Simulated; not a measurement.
## What other settings do to the phonons of TiSn (model cell, started as NiAs type)

Aim: a phonon run on TiSn (model cell, started as NiAs type) at the usual settings, then tests of other inputs against it.

Calculated with an electronic-structure code; DFT PBEsol, scalar-relativistic, plane waves, PAW.

The structure was built from a prototype and need not be the compound's stable phase.

## Step 1: Starting point

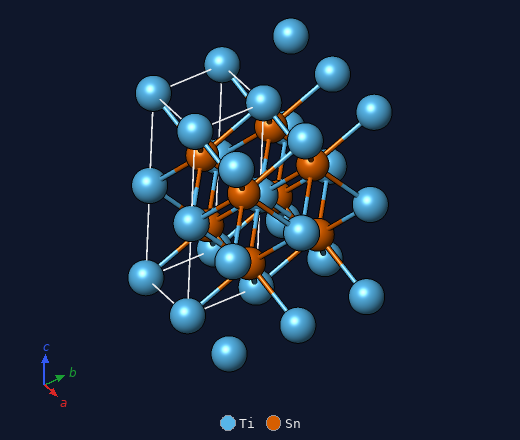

The starting structure, seen slightly off an axis (titanium blue, tin orange). 2×2×1 cells are drawn. Bonds to atoms that aren't drawn are left out. Some periodic images of atoms are drawn too.

Structure file:

```cif
data_structure
_symmetry_space_group_name_H-M 'P 1'
_symmetry_Int_Tables_number 1
_cell_length_a 3.8261
_cell_length_b 3.8261
_cell_length_c 6.7670
_cell_angle_alpha 90.000
_cell_angle_beta 90.000
_cell_angle_gamma 120.000
_cell_volume 85.79
loop_
_atom_site_label
_atom_site_type_symbol
_atom_site_fract_x
_atom_site_fract_y
_atom_site_fract_z
_atom_site_occupancy
Ti1 Ti 0.00000 0.00000 0.00000 1
Ti2 Ti 0.00000 0.00000 0.50000 1
Sn3 Sn 0.33333 0.66667 0.25000 1
Sn4 Sn 0.66667 0.33333 0.75000 1
```

## Step 2: Response at finite wavevector

The cell comes from relaxations at this level that are not shown. The mesh has a single point along some directions, so zone-edge points there are not solved. Linear response on a 2×2×1 q mesh gives force constants as far as a supercell of that size would.

input.yaml

```yaml
crystal:
  lattice:
    - [3.8261429115, 0.0, 0.0]
    - [-1.9130714558, 3.3135369599, 0.0]
    - [0.0, 0.0, 6.7669923696]
  atoms:
    - { symbol: Ti, position: [0.0, 0.0, 0.0] }
    - { symbol: Ti, position: [0.0, 0.0, 0.5] }
    - { symbol: Sn, position: [0.3333333333, 0.6666666667, 0.25] }
    - { symbol: Sn, position: [0.6666666667, 0.3333333333, 0.75] }
kpoints:
  mp_grid: { grid: [12, 12, 6] }
hamiltonian:
  xc: pbesol
scf:
  occupations: { method: methfessel_paxton, width: 0.15 }
output:
  eigenvalues: true
phonons:
  method: dfpt
  qmesh: [2, 2, 1]
  temperatures: { t_max: 1000, t_step: 50 }
  qpath:
    path:
      - [[0.0, 0.0, 0.0], [0.5, 0.0, 0.0], [0.33333333, 0.33333333, 0.0], [0.0, 0.0, 0.0], [0.0, 0.0, 0.5], [0.5, 0.0, 0.5], [0.33333333, 0.33333333, 0.5], [0.0, 0.0, 0.5]]
      - [[0.5, 0.0, 0.5], [0.5, 0.0, 0.0]]
      - [[0.33333333, 0.33333333, 0.5], [0.33333333, 0.33333333, 0.0]]
    npoints: 10
```

Started as:

```
> dft run input.yaml --threads 4 --pin off --max-ram 7168MiB --backend cpu --events-out ev --progress --plain --runs-dir out
```

Numbers of over 12 decimals in the logs are rounded to 6 here.

Output:

```text
Engine: dft, x86_64-unknown-linux-gnu
Pseudopotentials: kind: paw
Pseudopotential: Ti, paw, valence charge 12, recommended cutoff 420 eV (normal), Ti.paw
Pseudopotential: Sn, paw, valence charge 14, recommended cutoff 420 eV (normal), Sn.paw
Functional definition: PBEsol
  exchange = pbesol_x
  correlation = pbesol_c
Crystal: 4 atoms, lattice volume = 85.792 Å³
Basis set: ecut = 420 eV, 1643 PW (Γ), exchange–correlation on 54×54×96 points (8 copies of the dense FFT grid, shifted against one another)
Bands: 32, of which v1, the nominal top of the filled ones, is band 26 counted from 1 (25 counted from 0)
Symmetry: 24 space group operations
k-points: 76 of 864
Non-local potential: Ti, projectors of the file, l = 0: 3, l = 1: 2, l = 2: 3, l = 3: 1
Non-local potential: Sn, projectors of the file, l = 0: 2, l = 1: 2, l = 2: 2, l = 3: 2
PAW form: soft (Blöchl's): semilocal exchange-correlation on the pseudo side does not see the compensation charge
PAW frozen core: Ti, regenerated for the run's functional, and the local potential with it (the file was generated under x = pbe(κ = 0.804, μ = 0.219515), c = pbe(β = 0.066725))
PAW frozen core: Sn, regenerated for the run's functional, and the local potential with it (the file was generated under x = pbe(κ = 0.804, μ = 0.219515), c = pbe(β = 0.066725))
PAW one-centre angular grid: Ti, 590 points (default); XC on 64 Gauss nodes
PAW one-centre angular grid: Sn, 590 points (default); XC on 64 Gauss nodes
Initial density: superposition of atomic densities (neutral atoms: chi_scale 0, normalization atom), corrected by the library's trained network
Initial wavefunctions: pseudopotential atomic-orbital guess
Functional: x = pbesol(κ = 0.804, μ = 0.123457), c = pbesol(β = 0.046)
SCF iter   1: F=—  HF=-16847.911211 eV  |F-HF|=—  |Δ(HF+E_count)|=         —  Δρ=9.17e-3  dr2=8.67e-2  ethr=1.77e-3  ⟨swp⟩=5.9  Hψ=10351  notcnv=0
preconditioner: auto → Kerker (q_TF=auto, 2.510 Å⁻¹)  [metal: Δε(μ)=0.012 eV  Ē_g=14.128 eV  σ=0.150 eV  W_gap=0.07  n_scr=22 (ndim 8)  ℏωp=24.1 eV  f_vac=0.000  D(μ)=2.42/eV (n_scr^D=22)]
SCF iter   2: F=—  HF=-16847.895504 eV  |F-HF|=—  |Δ(HF+E_count)|=   1.57e-2  S|Δr|=    0.00e0  Δρ=3.36e-3  dr2=1.24e-2  ethr=1.67e-4  ⟨swp⟩=2.0  Hψ=3505  notcnv=0  defer=3
SCF iter   3: F=—  HF=-16847.892932 eV  |F-HF|=—  |Δ(HF+E_count)|=   2.57e-3  S|Δr|=    0.00e0  Δρ=1.20e-3  dr2=2.12e-3  ethr=2.38e-5  ⟨swp⟩=2.0  Hψ=2839  notcnv=0  defer=3
SCF iter   4: F=—  HF=-16847.892295 eV  |F-HF|=—  |Δ(HF+E_count)|=   6.37e-4  S|Δr|=    0.00e0  Δρ=2.69e-4  dr2=1.07e-4  ethr=4.07e-6  ⟨swp⟩=2.0  Hψ=3039  notcnv=0  defer=3
SCF iter   5: F=—  HF=-16847.892264 eV  |F-HF|=—  |Δ(HF+E_count)|=   3.19e-5  S|Δr|=    0.00e0  Δρ=8.59e-5  dr2=6.39e-6  ethr=2.07e-7  ⟨swp⟩=2.0  Hψ=3042  notcnv=0  defer=3
SCF iter   6: F=—  HF=-16847.892269 eV  |F-HF|=—  |Δ(HF+E_count)|=   5.05e-6  S|Δr|=    0.00e0  Δρ=2.36e-5  dr2=3.45e-7  ethr=1.23e-8  ⟨swp⟩=2.0  Hψ=3812  notcnv=0  defer=3
SCF iter   7: F=—  HF=-16847.892269 eV  |F-HF|=—  |Δ(HF+E_count)|=   4.95e-8  S|Δr|=    0.00e0  Δρ=5.08e-6  dr2=2.37e-8  ethr=6.63e-10  ⟨swp⟩=2.0  Hψ=3595  notcnv=0  defer=3
SCF iter   8: F=—  HF=-16847.892269 eV  |F-HF|=—  |Δ(HF+E_count)|=  4.84e-10  S|Δr|=    0.00e0  Δρ=9.49e-7  dr2=1.27e-9  ethr=4.55e-11  ⟨swp⟩=2.0  Hψ=2847  notcnv=0  defer=3
SCF iter   9: F=—  HF=-16847.892269 eV  |F-HF|=—  |Δ(HF+E_count)|=  2.00e-10  S|Δr|=    0.00e0  Δρ=2.62e-7  dr2=8.91e-11  ethr=2.44e-12  ⟨swp⟩=2.0  Hψ=2919  notcnv=0  defer=3
SCF iter  10: F=-16847.892269 eV  HF=-16847.892269 eV  |F-HF|=1.09e-11  |Δ(HF+E_count)|=  1.46e-11  S|Δr|=    0.00e0  Δρ=7.83e-8  dr2=4.21e-12  ethr=1.00e-12  ⟨swp⟩=6.2  Hψ=10036  notcnv=0
the search or the solves at the SCF's close seem to have found levels that the self-consistency loop had missed (the run counts 1). By its estimate they hold under 1e-12 electrons; where the run keeps them, the occupations were computed again with them
SCF 1 converged in 10 iterations: F = -16847.892269 eV  dr2 = 4.21e-12
  greatest PAW one-centre occupation: 0.999 electrons in one spin orbital (limit 2), on the Ti atom at site 0 (counted from 0), in its partial waves of l = 0
phonons: the bands overlap, so this run is a metal and interpolates without the dipole-dipole term. If the crystal is really an insulator or semiconductor, its LO-TO splitting is missing
NSCF: frozen V_eff on 76 k-points
NSCF: frozen V_eff on 242 k-points
DFPT response loops at q = (0, 0, 0) (fractional): preconditioner auto → Kerker (q_TF=auto, 2.510 Å⁻¹) (partly filled bands, converged f_vac=0.000); β = 1.00, the filter's whole step (`scf.mixing.beta` (0.50) is not read by the response loops under this deck's `scf.mixing.preconditioner`; to damp them name `kerker` or `kerker_dos`, under which they read `scf.mixing.beta`, and type it under 1.00, their step now; both keys bind the ground state too); Broyden in place of MSR1
NSCF: frozen V_eff on 484 k-points
DFPT response loops at q = (0, -0.5, 0) (fractional): mixed as the last ones told, above
SCF converged after 10 iterations
Stability not checked: this state was not tested for a lower state beside it, because cold or Methfessel-Paxton smearing, or corrected tetrahedra, fill the levels in a way that the test cannot read (fill_not_monotonic; see scf.lower_state_search)
Free energy (F): -16847.892269 eV
Harris-Foulkes:  -16847.892269 eV  (|F-HF|=1.09e-11)
Internal energy: -16847.895272 eV  (E = F + TS)
E sigma→0 (E₀):  -16847.893020 eV
Entropy (-TS):   0.003004 eV (0.751 meV/atom)
Fermi energy:    11.917409 eV
Step filling:    the computed levels leave a gap of 0.0000 eV = 0.0 smearing widths at the electron count; against every level under it full and every level over it empty, smearing changes F+E_penalty+E_count by +0.547 meV and its σ→0 estimate by -0.204 meV
--- Per-component energies (eV) ---
  E_band       = -470.567584
  E_kinetic    = 921.799719
  E_local      = -3388.149133  (includes V_loc(G=0)·N_el)
  E_nonlocal   = -39.862062
  E_hartree    = 1764.610808
  E_xc         = -952.548080
  E_vxc        = -438.068951  (∫ρ·V_xc dr)
  E_paw        = -10178.396129  (= ΣΔE_a)
  E_vpaw       = -1055.508935  (= ΣTr[D̂ρ^β])
  E_aug_tail   = 0.000221  (compensation charges beyond the density's cutoff)
  E_ewald      = -4976.199064
  E_core_change = 0.848448  (= ΣΔE_core)
  E_smearing   = 0.003004  (= −TS)
  E_closure    = -0.000000  (closes the sum)
  Σ components = -16847.892269   (vs F -16847.892269, Δ=0.00e0)
--- Band table (eV; the first three rows and the last of 76) ---
  k-point 0: bands = [... 22 lower, 10.8324, 11.1985, 12.2985, 12.2985, 12.3169, 12.3169, 13.1947, 13.1947, ... 2 higher]
  k-point 1: bands = [... 22 lower, 10.9078, 11.0996, 12.1721, 12.1721, 12.3569, 12.3569, 13.0807, 13.0807, ... 2 higher]
  k-point 2: bands = [... 22 lower, 11.1260, 11.1260, 11.8470, 11.8470, 12.4717, 12.4717, 12.8603, 12.8603, ... 2 higher]
  k-point 75: bands = [... 22 lower, 9.3875, 9.3875, 10.6289, 10.6289, 12.3186, 12.3186, 13.1824, 13.1824, ... 2 higher]
--- Phonons (Γ-DFPT): 4 representative perturbations + reference (Σ response iterations 12) ---
  ASR residual: 4.090e-5 → 0.000e0 eV/Å²; symmetrization residual: 1.115e-5 eV/Å²
  ASR residual per site (eV/Å²): 4.07e-5 4.07e-5 4.09e-5 4.09e-5
  Γ frequencies (cm⁻¹): 0.00 0.00 0.00 118.82 118.82 158.30 206.12 206.12 211.93 211.93 225.75 271.98
--- Phonons (arbitrary-q DFPT): 2 irreducible q on the 2×2×1 mesh ---
  q = [0.0000, 0.0000, 0.0000] (star 1, of the zone-centre solve; hermiticity 2.21e-6, symmetrization 8.15e-11): -0.00 0.00 0.00 118.82 118.82 158.30 206.12 206.12 211.93 211.93 225.75 271.98
  q = [0.0000, -0.5000, 0.0000] (star 3, 6 solved perturbations in 1242 linear systems a pass and spin channel, the states on 242 of 864 k-point pairs; hermiticity 1.80e-6, symmetrization 1.36e-10): 49.70 65.58 71.31 127.46 140.50 145.43 183.11 215.24 215.41 227.14 240.91 268.43
  sum rule: each row above includes the acoustic sum rule's correction from the zone centre's row sums; it moved no ω² by more than (0.48 cm⁻¹)²
  mesh force constants: q→R imaginary residual 2.01e-17; ASR residual 4.090e-5 → 0.000e0 eV/Å²; symmetrization residual 8.882e-15 eV/Å²
  interpolated dispersion: 93 rows × 12 modes
  density of states and harmonic sums: on the 20×20×9 q-mesh, interpolated from the force constants of a 2×2×1 supercell (no non-analytic term)
  largest difference from the sums on the solved wave vectors: F 1.54e-1 eV, S 2.19e-4 and C_V 6.46e-5 eV/K
  zero-point energy: 0.119910 eV/cell   skipped modes (ω ≤ 0): 3   left out of the sums: 6.94e-5 of the cell's modes: C_V's classical limit lies that fraction below 3 k_B per atom; for a crystal, a wire or a layer, F and S can be off by more, and a phonons.interpolated_qmesh denser along its periods is the remedy for the sampling
```

The job ended after 5.9 min (4 threads of AMD EPYC 7R43, shared host; peak memory 2 GiB; 15 min of CPU time).

In the SCF lines HF is the Harris–Foulkes energy and dr2 the Hartree energy of the density residual, in eV; the loop may stop once dr2 is under the threshold and the program's other checks hold. Hψ counts applications of the Hamiltonian.

Numbers from this step:

```
volume per atom                                               : 21.45 Å³
gap on the k-mesh                                             : 0 eV
sum-rule residual before enforcement                          : 4.09e-5 eV/Å²
point group                                                   : 6/mmm
highest optical mode at the zone centre (no LO-TO term)       : 272.0 cm⁻¹
lowest optical zone-centre mode                               : 118.8 cm⁻¹
lowest mode on the q mesh (acoustic modes at Γ apart)         : 49.7 cm⁻¹
highest frequency at a solved wavevector (no LO-TO term at Γ) : 272.0 cm⁻¹
```

Frequencies (cm⁻¹) solved at each irreducible wavevector; negative means imaginary. Frequencies by wavevector, by row:

```
q in reciprocal lattice units  star  mode 1  mode 2  mode 3  mode 4  mode 10  mode 11  mode 12
                        0 0 0     1       0       0       0   118.8    211.9    225.8      272
                     0 -0.5 0     3    49.7    65.6    71.3   127.5    227.1    240.9    268.4
```

Symmetry leaves 2 wavevectors to solve. The lowest mode among them, the acoustic zeros apart, lies at q = (0, -0.5, 0) and is real, 49.7 cm⁻¹.

## Step 3: Test: Gaussian smearing 0.01 eV

The change under test: Gaussian smearing 0.01 eV. Smearing changes how the states near the Fermi level or the gap screen a displacement.

input.yaml: that of step 2 with these lines changed.

```diff
@@ -15,3 +15,3 @@
 scf:
-  occupations: { method: methfessel_paxton, width: 0.15 }
+  occupations: { method: gaussian, width: 0.01 }
 output:
```

Output:

```text
[...]
Crystal: 4 atoms, lattice volume = 85.792 Å³
Basis set: ecut = 420 eV, 1643 PW (Γ), exchange–correlation on 54×54×96 points (8 copies of the dense FFT grid, shifted against one another)
Bands: 32, of which v1, the nominal top of the filled ones, is band 26 counted from 1 (25 counted from 0)
Symmetry: 24 space group operations
k-points: 76 of 864
[...]
SCF iter   1: F=—  HF=-16847.911438 eV  |F-HF|=—  |Δ(HF+E_count)|=         —  Δρ=9.16e-3  dr2=8.55e-2  ethr=1.77e-3  ⟨swp⟩=6.6  Hψ=10956  notcnv=0
[...]
SCF iter   9: F=-16847.892898 eV  HF=-16847.892898 eV  |F-HF|=3.64e-12  |Δ(HF+E_count)|=  3.64e-12  Δρ=3.83e-8  dr2=9.14e-13  ethr=1.00e-12  ⟨swp⟩=10.0  Hψ=10783  notcnv=0
SCF 1 converged in 9 iterations: F = -16847.892898 eV  dr2 = 9.14e-13
[...]
NSCF: frozen V_eff on 76 k-points
[...]
SCF converged after 9 iterations
Free energy (F): -16847.892898 eV
[...]
Internal energy: -16847.892716 eV  (E = F + TS)
E sigma→0 (E₀):  -16847.892807 eV
Entropy (-TS):   -0.000183 eV (-0.046 meV/atom)
Fermi energy:    11.935462 eV
[...]
--- Band table (eV; the first three rows and the last of 76) ---
  k-point 0: bands = [... 22 lower, 10.8338, 11.1970, 12.3013, 12.3013, 12.3172, 12.3172, 13.1946, 13.1946, ... 2 higher]
  k-point 1: bands = [... 22 lower, 10.9092, 11.0984, 12.1747, 12.1747, 12.3572, 12.3572, 13.0806, 13.0806, ... 2 higher]
  k-point 2: bands = [... 22 lower, 11.1275, 11.1275, 11.8491, 11.8491, 12.4720, 12.4720, 12.8604, 12.8604, ... 2 higher]
  k-point 75: bands = [... 22 lower, 9.3860, 9.3860, 10.6297, 10.6297, 12.3198, 12.3198, 13.1816, 13.1816, ... 2 higher]
[...]
ASR residual: 4.959e-5 → 0.000e0 eV/Å²; symmetrization residual: 1.549e-5 eV/Å²
  ASR residual per site (eV/Å²): 2.02e-5 2.02e-5 4.96e-5 4.96e-5
[...]
--- Phonons (arbitrary-q DFPT): 2 irreducible q on the 2×2×1 mesh ---
[...]
interpolated dispersion: 93 rows × 12 modes
[...]
```

It took 3.6 min on 4 threads; peak memory 2 GiB; 13 min of CPU time.

This step gave:

```
sum-rule residual before enforcement                          : 4.96e-5 eV/Å²
highest optical mode at the zone centre (no LO-TO term)       : 271.4 cm⁻¹
lowest optical zone-centre mode                               : 117.8 cm⁻¹
lowest mode on the q mesh (acoustic modes at Γ apart)         : 47.42 cm⁻¹
highest frequency at a solved wavevector (no LO-TO term at Γ) : 271.4 cm⁻¹
```

Frequencies (cm⁻¹) solved at each irreducible wavevector; negative means imaginary. Frequencies by wavevector, by row:

```
q in reciprocal lattice units  star  mode 1  mode 2  mode 3  mode 4  mode 10  mode 11  mode 12
                        0 0 0     1       0       0       0   117.8    211.9    211.9    271.4
                     0 -0.5 0     3    47.4    65.5    71.7   127.2    228.1    240.9    268.2
```

Patterns of degenerate modes are one choice out of their space. Modes at Γ, with each element's share of the kinetic energy:

```
mode  frequency (cm⁻¹)  symmetry  Ti %  Sn %
   1               0.0  acoustic    29    71
   2               0.0  acoustic    29    71
   3               0.0  acoustic    29    71
   4             117.8       E2g     0   100
   5             117.8       E2g     0   100
   6             156.3       B1g     0   100
   7             201.1       B2u   100     0
   8             205.3       E2u   100     0
   9             205.3       E2u   100     0
  10             211.9       E1u    71    29
  11             211.9       E1u    71    29
  12             271.4       A2u    71    29
```

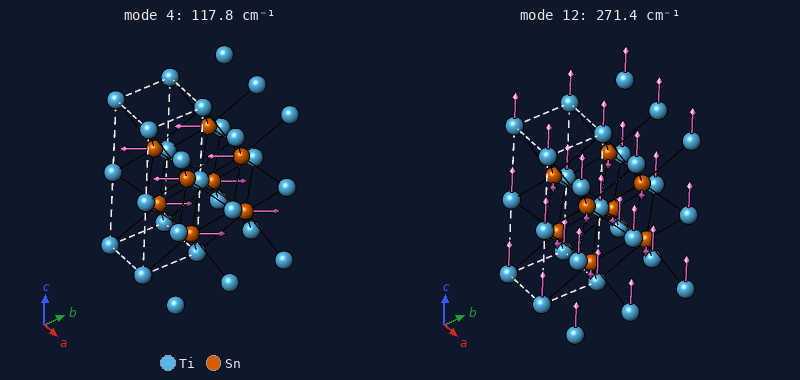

Displacement patterns of modes 4 and 12 at Γ; arrows are exaggerated. Bonds to atoms that aren't drawn are left out. 2×2×1 cells are drawn. Some periodic images of atoms are drawn too.

With Gaussian smearing 0.01 eV the modes on the same q mesh, paired by rank, move by up to 13.9 cm⁻¹.

## Step 4: Test: a key typed from memory

The change under test: a key typed from memory. Against the base run the input also has no q mesh and a cap on SCF iterations.

input.yaml, the sections that differ from step 3:

```yaml
scf:
  occupations: { method: methfessel_paxton, width: 0.15 }
  max_iter: 60
phonons:
  method: dfpt
  qgrid: [2, 2, 2]
# crystal, kpoints, hamiltonian, output: as in step 3
```

Output:

```text
Error: YAML parse error: error: line 22 column 3: unknown field `qgrid`, expected one of method, supercell, amplitude, qpath, qmesh, interpolated_qmesh, qpoints, eigenvectors, temperatures, dr2_threshold, exx_dynamical_matrix_threshold, symmetry_images, mixed_precision, dielectric, raman, dynamical_quadrupoles, non_analytic_term, field_mesh, carrier_screening, isolated, response_accuracy, lo_to_directions, rigid_moti [...]
  --> <input>:22:3
   |
20 | phonons:
21 |   method: dfpt
22 |   qgrid: [2, 2, 2]
   |   ^ unknown field `qgrid`, expected one of method, supercell, amplitude, qpath, qmesh, interpolated_qmesh, qpoints, eigenvectors, temperatures, dr2_threshold, exx_dynamical_matrix_threshold, symmetry_images, mixed_precision, dielectric, raman, dynamical_quadrupoles, non_analytic_term, field_mesh, carrier_screening, isolated, response_accuracy, lo_to_directions, rigid_motions, displaced_sites, displacement_patterns, masses, electron_phonon_deformation_potentials, third_order, lattice_thermal_conductivity, electrical_resistivity, superconductivity, electron_phonon_force_constants, electron_occupations, carrier_mobility, self_consistent, thermal_expansion, commensurate_couplings
```

Elapsed: 0.03 s, on 4 threads; peak memory 0.15 GiB.

The input was rejected at the start.

The program's message: “Error: YAML parse error: error: line 22 column 3: unknown field `qgrid`, expected one of method, supercell, amplitude, qpath, qmesh, interpolated_qmesh, qpoints, eigenvectors, temperatures, dr2_thresh …”

A key was misspelt on purpose.

## Step 5: Summary of results

* highest optical mode at the zone centre (no LO-TO term), base: 272 cm⁻¹
* lowest optical zone-centre mode, base: 119 cm⁻¹
* highest optical mode at the zone centre (no LO-TO term), Gaussian smearing 0.01 eV: 271 cm⁻¹
* lowest optical zone-centre mode, Gaussian smearing 0.01 eV: 118 cm⁻¹

With Gaussian smearing 0.01 eV the modes on the same q mesh, paired by rank, move by up to 13.9 cm⁻¹. With a key typed from memory the run was refused at the start: a misspelt key. The q mesh is too sparse to interpolate, so only the solved wavevectors are given. With no gap, or one that is small against the smearing, the frequencies hang on the k mesh and the smearing, most of all near Kohn anomalies. Spin-orbit coupling is left out, which can matter for the heavy elements here. The starting cell was built on a prototype and not taken from a measurement, so the phase need not exist. These are harmonic frequencies at zero temperature: anharmonic shifts, linewidths and thermal expansion are left out.

[Logs are printed without paths, hosts, clocks, repeated set-up lines and the standing remarks that a program may print on its own settings, such as how far it seeks lower states.]

[Hosts, paths, dates, database ids (printed as entryN), source tags and the programs' standing remarks are cut or masked in the printed files.]
